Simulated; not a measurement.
C$_{2}$H$_{6}$N: nudged elastic band

System: C$_{2}$H$_{6}$N, multiplicity 2.
Method: UKS PBE0-D4/def2-SVP.

It belongs to a series of runs on one base structure; here: band between the two ends. Figures and captions count atoms from 1; the log counts them from 0 in places.

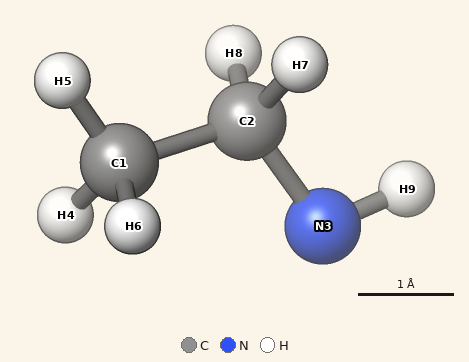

**Figure 1.** The input geometry (ball-and-stick view, seen at a tilt; atoms are numbered from 1 in the order of the input). Bond lengths as drawn: C–C 1.52 Å, C–H 1.10 to 1.11 Å, C–N 1.43 Å and H–N 1.03 Å.

**Input file**
```yaml
crystal:
  periodic: [false, false, false]
  atoms:
    - { symbol: C, position_ang: [-0.555608, 0.653591, -0.584365] }
    - { symbol: C, position_ang: [0.396817, -0.326325, 0.074309] }
    - { symbol: "N", position_ang: [0.042083, -0.605794, 1.430088] }
    - { symbol: H, position_ang: [-1.581275, 0.255344, -0.577359] }
    - { symbol: H, position_ang: [-0.268733, 0.855463, -1.627493] }
    - { symbol: H, position_ang: [-0.565462, 1.607633, -0.036212] }
    - { symbol: H, position_ang: [1.439809, 0.059389, 0.026303] }
    - { symbol: H, position_ang: [0.440053, -1.272971, -0.50969] }
    - { symbol: H, position_ang: [0.740914, -1.272629, 1.787317] }
magnetization:
  spin_polarized: true
  initial_magnetization: 1
basis:
  gaussian: { orbitals: def2-SVP }
hamiltonian:
  xc: pbe0
  dispersion: d4
neb:
  order_check: false
  images: 6
  f_tol: 0.05
  max_iterations: 60
  climbing: false
  final_atoms:
    - { symbol: C, position_ang: [-0.19068643, 0.92286713, -0.84241605] }
    - { symbol: C, position_ang: [0.39365818, -0.22845356, -0.11356813] }
    - { symbol: "N", position_ang: [-0.28095432, -0.45538319, 1.14995048] }
    - { symbol: H, position_ang: [-1.24073136, -0.7528185, 0.98413664] }
    - { symbol: H, position_ang: [-0.01661122, 1.05413406, -1.91289687] }
    - { symbol: H, position_ang: [-0.63311214, 1.74297365, -0.27075079] }
    - { symbol: H, position_ang: [1.46150178, -0.01438526, 0.1121667] }
    - { symbol: H, position_ang: [0.42501671, -1.11066641, -0.79336577] }
    - { symbol: H, position_ang: [0.17051681, -1.20456692, 1.66964178] }
  initial_path:
    images:
      - { positions_ang: [[-0.555608, 0.653591, -0.584365], [0.396817, -0.326325, 0.074309], [0.042083, -0.605794, 1.430088], [-1.581275, 0.255344, -0.577359], [-0.268733, 0.855463, -1.627493], [-0.565462, 1.607633, -0.036212], [1.439809, 0.059389, 0.026303], [0.440053, -1.272971, -0.50969], [0.740914, -1.272629, 1.787317]] }
      - { positions_ang: [[-0.54991346, 0.65003075, -0.62787357], [0.37810824, -0.31928671, 0.03989525], [-0.02857368, -0.60489793, 1.38325134], [-1.39676083, 0.17539864, -0.31786921], [-0.24714377, 0.86988405, -1.66810214], [-0.59286166, 1.61760227, -0.08265469], [1.41911313, 0.08091812, 0.02370587], [0.4441833, -1.24923632, -0.55094123], [0.66244672, -1.26671187, 1.78348637]] }
      - { positions_ang: [[-0.54421891, 0.64647051, -0.67138213], [0.35939947, -0.31224843, 0.00548151], [-0.09923036, -0.60400186, 1.33641468], [-1.21224665, 0.09545328, -0.05837942], [-0.22555453, 0.8843051, -1.70871128], [-0.62026132, 1.62757154, -0.12909739], [1.39841727, 0.10244723, 0.02110873], [0.4483136, -1.22550164, -0.59219245], [0.58397945, -1.26079473, 1.77965575]] }
      - { positions_ang: [[-0.53852437, 0.64291026, -0.7148907], [0.34069071, -0.30521014, -0.02893224], [-0.16988704, -0.60310579, 1.28957803], [-1.02773248, 0.01550792, 0.20111038], [-0.2039653, 0.89872615, -1.74932042], [-0.64766098, 1.63754081, -0.17554008], [1.3777214, 0.12397635, 0.0185116], [0.45244389, -1.20176696, -0.63344368], [0.50551217, -1.2548776, 1.77582512]] }
      - { positions_ang: [[-0.48639272, 0.68137828, -0.75175513], [0.34023945, -0.29122851, -0.05577183], [-0.21603523, -0.58161853, 1.24955838], [-0.97908339, -0.1285153, 0.42418118], [-0.1679479, 0.92710773, -1.7900924], [-0.65732529, 1.65687519, -0.20904563], [1.38082037, 0.11343717, 0.03077784], [0.45029585, -1.17858059, -0.67396879], [0.42402686, -1.24515445, 1.75901437]] }
      - { positions_ang: [[-0.38782395, 0.76187456, -0.78197544], [0.35804569, -0.27030352, -0.07503727], [-0.23767493, -0.53954008, 1.21635575], [-1.06629938, -0.33661636, 0.610833], [-0.11750234, 0.96944984, -1.83102722], [-0.64925424, 1.68557468, -0.22961401], [1.40771417, 0.0708297, 0.05790746], [0.44186947, -1.15594253, -0.71376778], [0.33952351, -1.23162527, 1.72922351]] }
      - { positions_ang: [[-0.28925519, 0.84237085, -0.81219574], [0.37585194, -0.24937854, -0.0943027], [-0.25931462, -0.49746164, 1.18315312], [-1.15351537, -0.54471743, 0.79748482], [-0.06705678, 1.01179195, -1.87196204], [-0.64118319, 1.71427416, -0.2501824], [1.43460798, 0.02822222, 0.08503708], [0.43344309, -1.13330447, -0.75356677], [0.25502016, -1.2180961, 1.69943265]] }
      - { positions_ang: [[-0.19068643, 0.92286713, -0.84241605], [0.39365818, -0.22845356, -0.11356813], [-0.28095432, -0.45538319, 1.14995048], [-1.24073136, -0.7528185, 0.98413664], [-0.01661122, 1.05413406, -1.91289687], [-0.63311214, 1.74297365, -0.27075079], [1.46150178, -0.01438526, 0.1121667], [0.42501671, -1.11066641, -0.79336577], [0.17051681, -1.20456692, 1.66964178]] }
```

Launch command:
```bash
dft run input.yaml --threads 2 --pin off --max-ram 3072MiB --backend cpu --events-out ev --progress --plain --runs-dir out
```

**The program's output**
```
Engine: dft, x86_64-unknown-linux-gnu
Functional definition: PBE0
  parameter a = 0.25
  parameter kappa = 0.804
  parameter beta = 0.06672455060314922
  exchange = (1 - a)*pbe_x(kappa = kappa, mu = beta*pi^2/3) + a*exact_x
  correlation = pbe_c(beta = beta)
823 factors; integrals over basis functions are off by at most 3.1e-4 eV
mean field evaluation 1: about -3648.0371 eV, gradient 3.1e1 eV
mean field evaluation 2: about -3647.0744 eV, gradient 3.4e1 eV
mean field evaluation 4: about -3652.9368 eV, gradient 7.7e-1 eV
mean field evaluation 8: about -3652.9638 eV, gradient 4.6e-2 eV
mean field evaluation 16: about -3652.9638 eV, gradient 3.0e-5 eV
mean field -3652.96377515 eV, -134.2439426691 hartree, gradient 3.0e-5 eV, S^2 0.753802; 0 other end points of the search recorded, 0 dependent functions left out
the calculation of the forces begins
reference -3652.96379740 eV, -134.2439434865 hartree; 13, 12 occupied and 59, 60 virtual orbitals, 823 factors
823 factors; integrals over basis functions are off by at most 1.3e-3 eV
mean field evaluation 32: about -3652.8355 eV, gradient 5.0e-5 eV
mean field -3652.83553386 eV, -134.2392298885 hartree, gradient 5.0e-5 eV, S^2 0.754645; 0 other end points of the search recorded, 0 dependent functions left out
[... from here on the field's lines of each further geometry are left out, up to the last ...]
NEB iter   1: max|band force component| = 5.222e0 eV/Å  barrier→ = 4.1124 eV  barrier← = 3.9858 eV  Δτ_max = 0.2000 Å  (261 SCF iters)
NEB iter   2: max|band force component| = 2.667e0 eV/Å  barrier→ = 2.7445 eV  barrier← = 2.6178 eV  Δτ_max = 0.2000 Å  (204 SCF iters)
NEB iter   3: max|band force component| = 1.384e0 eV/Å  barrier→ = 2.2283 eV  barrier← = 2.1017 eV  Δτ_max = 0.1960 Å  (206 SCF iters)
NEB iter   4: max|band force component| = 9.634e-1 eV/Å  barrier→ = 1.7559 eV  barrier← = 1.6292 eV  Δτ_max = 0.2000 Å  (200 SCF iters)
NEB iter   5: max|band force component| = 6.991e-1 eV/Å  barrier→ = 1.7180 eV  barrier← = 1.5914 eV  Δτ_max = 0.1991 Å  (199 SCF iters)
NEB iter   6: max|band force component| = 1.578e0 eV/Å  barrier→ = 1.3721 eV  barrier← = 1.2455 eV  Δτ_max = 0.0997 Å  (190 SCF iters)
NEB iter   7: max|band force component| = 5.239e-1 eV/Å  barrier→ = 1.2082 eV  barrier← = 1.0816 eV  Δτ_max = 0.1973 Å  (195 SCF iters)
NEB iter   8: max|band force component| = 7.171e-1 eV/Å  barrier→ = 0.9150 eV  barrier← = 0.7883 eV  Δτ_max = 0.1009 Å  (192 SCF iters)
NEB iter   9: max|band force component| = 4.461e-1 eV/Å  barrier→ = 0.7847 eV  barrier← = 0.6581 eV  Δτ_max = 0.1010 Å  (193 SCF iters)
NEB iter  10: max|band force component| = 4.591e-1 eV/Å  barrier→ = 0.6587 eV  barrier← = 0.5320 eV  Δτ_max = 0.0502 Å  (192 SCF iters)
NEB iter  11: max|band force component| = 2.419e-1 eV/Å  barrier→ = 0.6274 eV  barrier← = 0.5008 eV  Δτ_max = 0.1006 Å  (193 SCF iters)
NEB iter  12: max|band force component| = 1.843e-1 eV/Å  barrier→ = 0.5463 eV  barrier← = 0.4196 eV  Δτ_max = 0.1006 Å  (191 SCF iters)
NEB iter  13: max|band force component| = 1.599e-1 eV/Å  barrier→ = 0.4933 eV  barrier← = 0.3667 eV  Δτ_max = 0.1004 Å  (190 SCF iters)
NEB iter  14: max|band force component| = 1.517e-1 eV/Å  barrier→ = 0.4984 eV  barrier← = 0.3718 eV  Δτ_max = 0.1000 Å  (190 SCF iters)
NEB iter  15: max|band force component| = 1.818e-1 eV/Å  barrier→ = 0.4212 eV  barrier← = 0.2946 eV  Δτ_max = 0.1005 Å  (193 SCF iters)
NEB iter  16: max|band force component| = 1.734e-1 eV/Å  barrier→ = 0.3398 eV  barrier← = 0.2132 eV  Δτ_max = 0.0999 Å  (194 SCF iters)
NEB iter  17: max|band force component| = 1.420e-1 eV/Å  barrier→ = 0.3132 eV  barrier← = 0.1866 eV  Δτ_max = 0.0997 Å  (192 SCF iters)
NEB iter  18: max|band force component| = 1.152e-1 eV/Å  barrier→ = 0.2622 eV  barrier← = 0.1356 eV  Δτ_max = 0.0999 Å  (191 SCF iters)
NEB iter  19: max|band force component| = 9.206e-2 eV/Å  barrier→ = 0.2235 eV  barrier← = 0.0968 eV  Δτ_max = 0.0999 Å  (193 SCF iters)
NEB iter  20: max|band force component| = 1.167e-1 eV/Å  barrier→ = 0.2248 eV  barrier← = 0.0982 eV  Δτ_max = 0.0913 Å  (194 SCF iters)
NEB iter  21: max|band force component| = 8.255e-2 eV/Å  barrier→ = 0.2254 eV  barrier← = 0.0988 eV  Δτ_max = 0.0995 Å  (190 SCF iters)
NEB iter  22: max|band force component| = 1.762e-1 eV/Å  barrier→ = 0.2245 eV  barrier← = 0.0979 eV  Δτ_max = 0.0500 Å  (181 SCF iters)
NEB iter  23: max|band force component| = 1.382e-1 eV/Å  barrier→ = 0.2419 eV  barrier← = 0.1152 eV  Δτ_max = 0.0994 Å  (200 SCF iters)
NEB iter  24: max|band force component| = 3.245e-1 eV/Å  barrier→ = 0.2249 eV  barrier← = 0.0983 eV  Δτ_max = 0.1000 Å  (187 SCF iters)
NEB iter  25: max|band force component| = 4.065e-1 eV/Å  barrier→ = 0.2633 eV  barrier← = 0.1367 eV  Δτ_max = 0.0998 Å  (191 SCF iters)
NEB iter  26: max|band force component| = 5.386e-1 eV/Å  barrier→ = 0.3004 eV  barrier← = 0.1737 eV  Δτ_max = 0.1963 Å  (186 SCF iters)
NEB iter  27: max|band force component| = 6.432e-1 eV/Å  barrier→ = 0.3664 eV  barrier← = 0.2397 eV  Δτ_max = 0.2000 Å  (194 SCF iters)
NEB iter  28: max|band force component| = 8.288e-1 eV/Å  barrier→ = 0.6550 eV  barrier← = 0.5283 eV  Δτ_max = 0.1953 Å  (191 SCF iters)
NEB iter  29: max|band force component| = 7.638e-1 eV/Å  barrier→ = 0.5346 eV  barrier← = 0.4080 eV  Δτ_max = 0.1985 Å  (189 SCF iters)
NEB iter  30: max|band force component| = 4.470e-1 eV/Å  barrier→ = 0.3229 eV  barrier← = 0.1963 eV  Δτ_max = 0.2000 Å  (188 SCF iters)
NEB iter  31: max|band force component| = 2.337e-1 eV/Å  barrier→ = 0.2251 eV  barrier← = 0.0984 eV  Δτ_max = 0.1967 Å  (191 SCF iters)
NEB iter  32: max|band force component| = 1.752e-1 eV/Å  barrier→ = 0.2253 eV  barrier← = 0.0987 eV  Δτ_max = 0.1990 Å  (186 SCF iters)
NEB iter  33: max|band force component| = 7.086e-1 eV/Å  barrier→ = 0.2251 eV  barrier← = 0.0985 eV  Δτ_max = 0.0983 Å  (194 SCF iters)
NEB iter  34: max|band force component| = 6.254e-2 eV/Å  barrier→ = 0.2248 eV  barrier← = 0.0982 eV  Δτ_max = 0.0429 Å  (178 SCF iters)
the calculation of the forces begins
reference -3652.80528285 eV, -134.2381181843 hartree; 13, 12 occupied and 59, 60 virtual orbitals, 824 factors
824 factors; integrals over basis functions are off by at most 1.1e-3 eV
mean field -3652.73730625 eV, -134.2356200906 hartree, gradient 9.4e-6 eV, S^2 0.754653; 1 other end points of the search recorded, 0 dependent functions left out
the calculation of the forces begins
reference -3652.73732885 eV, -134.2356209210 hartree; 13, 12 occupied and 59, 60 virtual orbitals, 824 factors
NEB iter  35: max|band force component| = 3.865e-2 eV/Å  barrier→ = 0.2248 eV  barrier← = 0.0982 eV  Δτ_max = 0.0000 Å  (357 SCF iters)
```

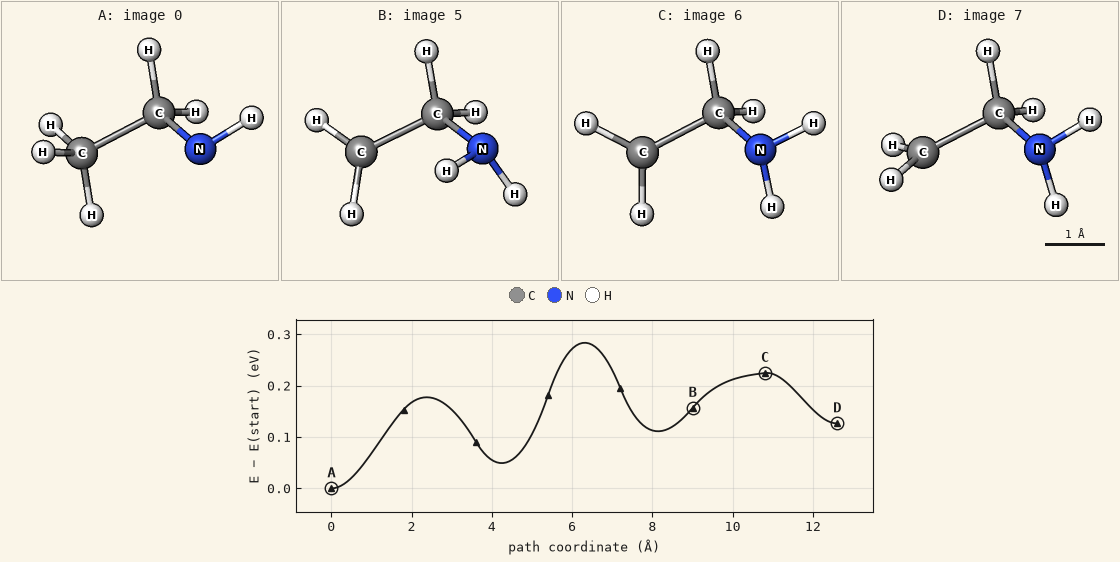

**Figure 2.** Images of the last band (counted from 0; ball-and-stick, seen at a tilt) above the energy along the path; the line is a cubic interpolation that uses the forces. The highest image is number 6, 0.225 eV above the start and 0.098 eV above the end; the end lies 0.127 eV above the start. The path is 12.60 Å long. The band converged in 35 iterations.

```
Total energy: -3652.82645108 eV, -134.2388961024 hartree
Atom 0 at    -0.152822     0.955271    -0.816491 Å, force     0.004368    -0.003365     0.000662 eV/Å
Atom 1 at     0.479254    -0.128357    -0.016220 Å, force    -0.001632     0.003136     0.001311 eV/Å
Atom 2 at    -0.388328    -0.586222     1.065202 Å, force     0.001550    -0.002070    -0.001811 eV/Å
Atom 3 at    -1.257472    -0.950663     0.676822 Å, force     0.000205     0.002078     0.002492 eV/Å
Atom 4 at    -1.084274     0.761645    -1.357661 Å, force    -0.006929    -0.001759     0.002436 eV/Å
Atom 5 at     0.243967     1.972114    -0.835618 Å, force     0.003578     0.001169    -0.003493 eV/Å
Atom 6 at     1.415789     0.243894     0.430638 Å, force    -0.001114     0.002013     0.001925 eV/Å
Atom 7 at     0.783150    -0.945383    -0.713656 Å, force     0.002544     0.000966     0.001678 eV/Å
Atom 8 at     0.049335    -1.368598     1.549882 Å, force    -0.002571    -0.002169    -0.005202 eV/Å
Dipole moment:     0.039754    -0.244855    -0.130788 e Å
this run last wrote the band of iteration 35 to [file]
```

**The last band as extended XYZ (Å, eV, eV/Å)**
```
9
Properties=species:S:1:pos:R:3:forces:R:3 image=0 energy=-3653.05125
C    -0.5556    0.6536   -0.5844   -0.0055  -0.0032   0.0114
C     0.3968   -0.3263    0.0743    0.0140  -0.0070  -0.0024
N     0.0421   -0.6058    1.4301   -0.0096   0.0083  -0.0015
H    -1.5813    0.2553   -0.5774   -0.0030   0.0017  -0.0018
H    -0.2687    0.8555   -1.6275    0.0044  -0.0034   0.0021
H    -0.5655    1.6076   -0.0362   -0.0005   0.0002  -0.0008
H     1.4398    0.0594    0.0263   -0.0007  -0.0005   0.0000
H     0.4401   -1.2730   -0.5097   -0.0013   0.0027   0.0011
H     0.7409   -1.2726    1.7873    0.0022   0.0012  -0.0083
9
Properties=species:S:1:pos:R:3:forces:R:3 image=1 energy=-3652.89766
C    -0.5878    0.5768   -0.6156   -0.0069   0.0153  -0.0169
C     0.4154   -0.3589    0.0622   -0.0314  -0.0098   0.0086
N     0.4775   -0.1141    1.4715   -0.0738   0.0615   0.0087
H    -1.1698    0.0481   -1.3834    0.0201   0.0297  -0.0736
H    -0.1108    1.4479   -1.0860    0.0249   0.0246   0.0200
H    -1.2880    0.9529    0.1444   -0.0416  -0.0145  -0.0380
H     1.4356   -0.1855   -0.3501   -0.0291  -0.0311   0.0212
H     0.1964   -1.4153   -0.1926   -0.0471  -0.0044   0.0416
H     0.7200   -0.9985    1.9326    0.1850  -0.0714   0.0284
9
Properties=species:S:1:pos:R:3:forces:R:3 image=2 energy=-3652.96016
C    -0.5558    0.5056   -0.4956   -0.0108   0.0073   0.0007
C     0.6304   -0.3162    0.0080    0.0160  -0.0121  -0.0153
N     0.6737   -0.5912    1.4103    0.0009  -0.0242   0.0032
H    -1.4438   -0.1199   -0.6797   -0.0075   0.0203   0.0756
H    -0.3106    1.0232   -1.4361   -0.0322  -0.0586  -0.0165
H    -0.8311    1.2790    0.2392    0.0429   0.0338  -0.0337
H     1.5859    0.1542   -0.2853    0.0077   0.0308   0.0314
H     0.6403   -1.3009   -0.5128    0.0328   0.0248  -0.0177
H    -0.3004   -0.6801    1.7348   -0.0498  -0.0220  -0.0277
9
Properties=species:S:1:pos:R:3:forces:R:3 image=3 energy=-3652.86972
C    -0.4998    0.6348   -0.4127   -0.0517  -0.0137   0.0854
C     0.6547   -0.2809    0.0225    0.0091  -0.0132   0.0218
N     0.4561   -0.8845    1.3060    0.0829  -0.0484   0.0243
H    -1.3687    0.4287    0.2347   -0.1222   0.0433  -0.2235
H    -0.7909    0.4815   -1.4628   -0.0089   0.0163   0.0485
H    -0.2593    1.6991   -0.2810    0.0522   0.0049   0.0283
H     1.6139    0.2633    0.0215    0.0136  -0.0053  -0.0271
H     0.7770   -1.1013   -0.7186   -0.0185   0.0043  -0.0079
H    -0.4944   -1.2871    1.2731    0.0433   0.0119   0.0502
9
Properties=species:S:1:pos:R:3:forces:R:3 image=4 energy=-3652.85591
C    -0.2736    0.6881   -0.8882    0.0134  -0.0209  -0.1018
C     0.6068   -0.1890   -0.0711   -0.0142   0.0364   0.0079
N    -0.0285   -0.6031    1.1872   -0.0854   0.0299  -0.0224
H    -0.6253    0.1708    1.4860    0.1188  -0.0549   0.2361
H    -0.7792    0.3397   -1.7919   -0.0316   0.0031  -0.0168
H    -0.5740    1.6584   -0.4755    0.0174  -0.0023  -0.0866
H     1.5492    0.3369    0.1707   -0.0083   0.0131   0.0412
H     0.9003   -1.0913   -0.6306    0.0249   0.0226   0.0056
H    -0.6870   -1.3569    0.9963   -0.0349  -0.0270  -0.0632
9
Properties=species:S:1:pos:R:3:forces:R:3 image=5 energy=-3652.89440
C    -0.2427    0.8232   -0.8219   -0.0210  -0.0457   0.0133
C     0.5612   -0.0577    0.0676    0.0469   0.0192   0.0065
N    -0.1632   -0.8310    1.0595   -0.0052  -0.0141  -0.0208
H    -0.9689   -0.3118    1.4006    0.0343   0.0649   0.0704
H    -1.2901    0.5895   -1.0382    0.0170  -0.0086  -0.0233
H     0.2324    1.6401   -1.3741   -0.0361  -0.0167   0.0118
H     1.3297    0.5606    0.5730   -0.0040   0.0142   0.0080
H     1.1574   -0.7702   -0.5400    0.0334   0.0075   0.0106
H    -0.5272   -1.6890    0.6564   -0.0653  -0.0206  -0.0766
9
Properties=species:S:1:pos:R:3:forces:R:3 image=6 energy=-3652.82643
C    -0.1528    0.9553   -0.8165    0.0044  -0.0034   0.0007
C     0.4793   -0.1284   -0.0162   -0.0016   0.0031   0.0013
N    -0.3883   -0.5862    1.0652    0.0015  -0.0021  -0.0018
H    -1.2575   -0.9507    0.6768    0.0002   0.0021   0.0025
H    -1.0843    0.7616   -1.3577   -0.0069  -0.0018   0.0024
H     0.2440    1.9721   -0.8356    0.0036   0.0012  -0.0035
H     1.4158    0.2439    0.4306   -0.0011   0.0020   0.0019
H     0.7832   -0.9454   -0.7137    0.0025   0.0010   0.0017
H     0.0493   -1.3686    1.5499   -0.0026  -0.0022  -0.0052
9
Properties=species:S:1:pos:R:3:forces:R:3 image=7 energy=-3652.92462
C    -0.1907    0.9229   -0.8424    0.0004  -0.0045   0.0012
C     0.3937   -0.2285   -0.1136   -0.0024   0.0044  -0.0036
N    -0.2810   -0.4554    1.1500   -0.0002  -0.0041   0.0078
H    -1.2407   -0.7528    0.9841    0.0031   0.0020  -0.0010
H    -0.0166    1.0541   -1.9129    0.0000   0.0007   0.0007
H    -0.6331    1.7430   -0.2708    0.0003   0.0000  -0.0010
H     1.4615   -0.0144    0.1122   -0.0016  -0.0019   0.0003
H     0.4250   -1.1107   -0.7934    0.0024   0.0007  -0.0022
H     0.1705   -1.2046    1.6696   -0.0021   0.0028  -0.0021
```

**Key numbers**

| quantity | value |
| --- | --- |
| outcome | converged |
| highest image above the start | 0.225 eV |
| highest image above the end | 0.098 eV |
| hardware | 2 threads of Intel Xeon (Emerald Rapids), 16 GiB of memory available, shared host |
| wall time | 5.2 min (CPU time 9.7 min) |
| peak memory | 0.18 GiB |

**Remarks**

Whether the highest image is a saddle point, and of what order, was not checked.
